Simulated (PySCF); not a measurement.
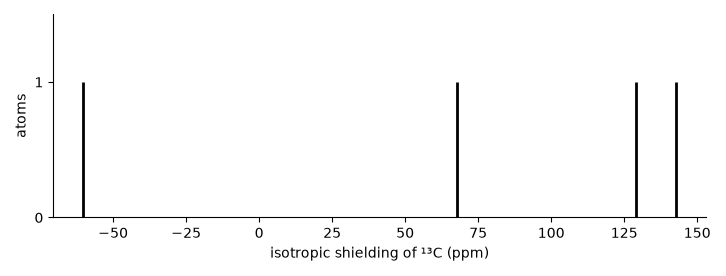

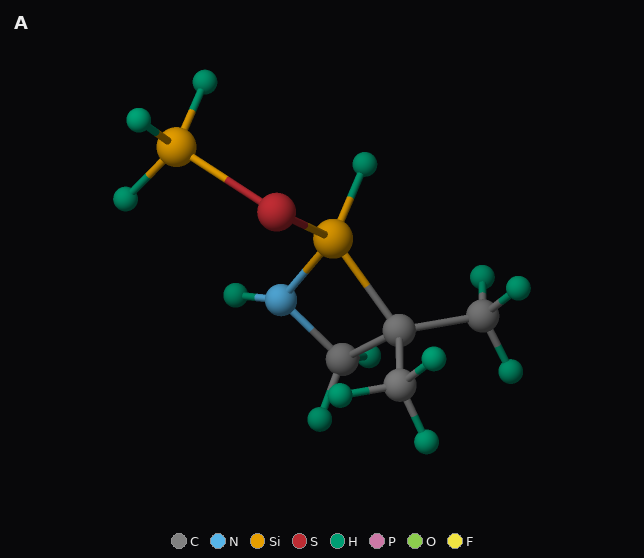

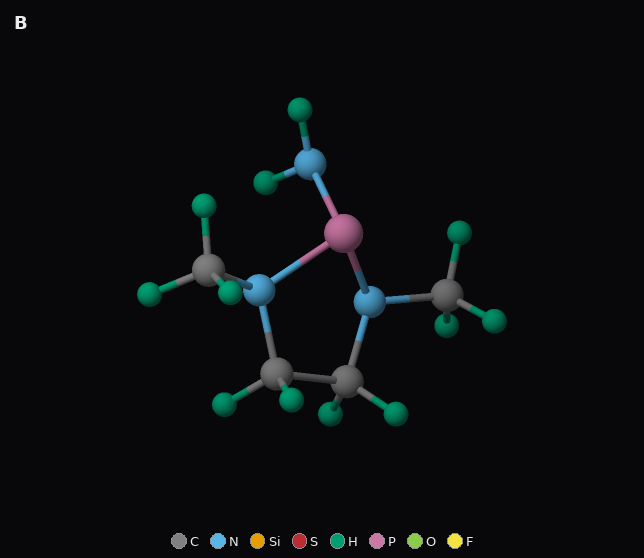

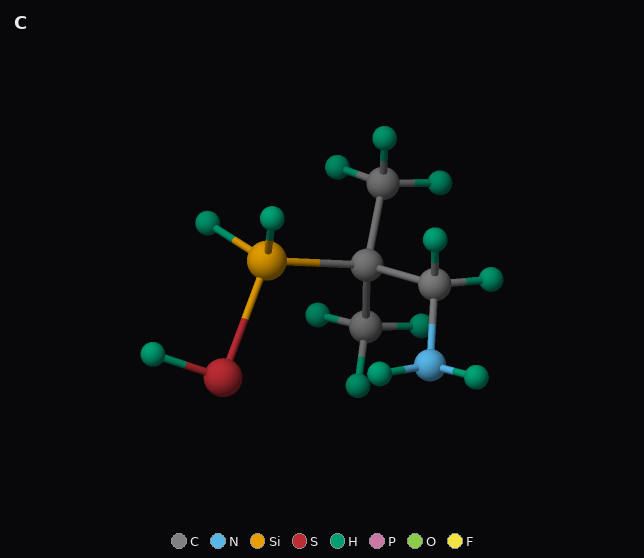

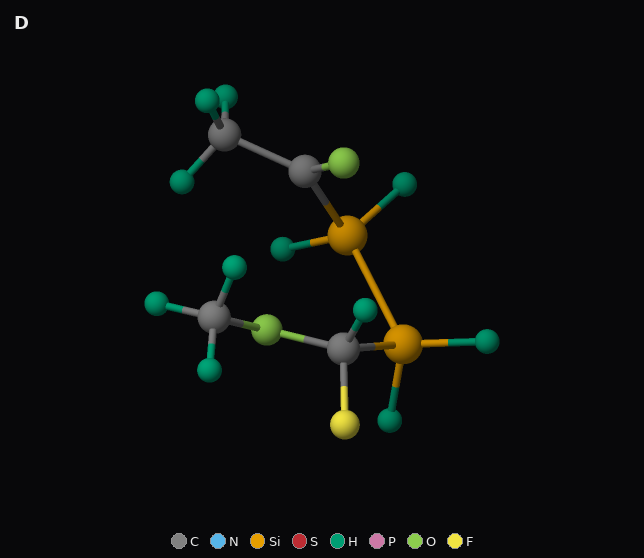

The sticks are computed shieldings of one of the molecules, for one fixed geometry (GFN2-xTB) with near-equal lines merged to their mean. Low shielding means a high chemical shift. Method: GIAO PBE0/pcSseg-1 NMR shielding, non-relativistic, gas phase (PySCF 2.14.0).

Which molecule gives this pattern?

Answer. D, `CO[C@@H](F)[SiH2][SiH2]C(C)=O`. Its 4 C atoms give lines at −60.4, 67.8, 128.9, 142.7 ppm.

The geometry is semi-empirical. Around P, Si such bond lengths and angles can be off by a tenth of an ångström or more and by several degrees, and values that hang on the shape move with them.

Time and hardware: 4 timed runs behind this (PBE0/pcSseg-1 NMR shielding; inputs of 20 to 21 atoms) took 58 to 78 s of wall time each, on one thread of Arm Neoverse N1. The hosts were shared, so the times are rough.
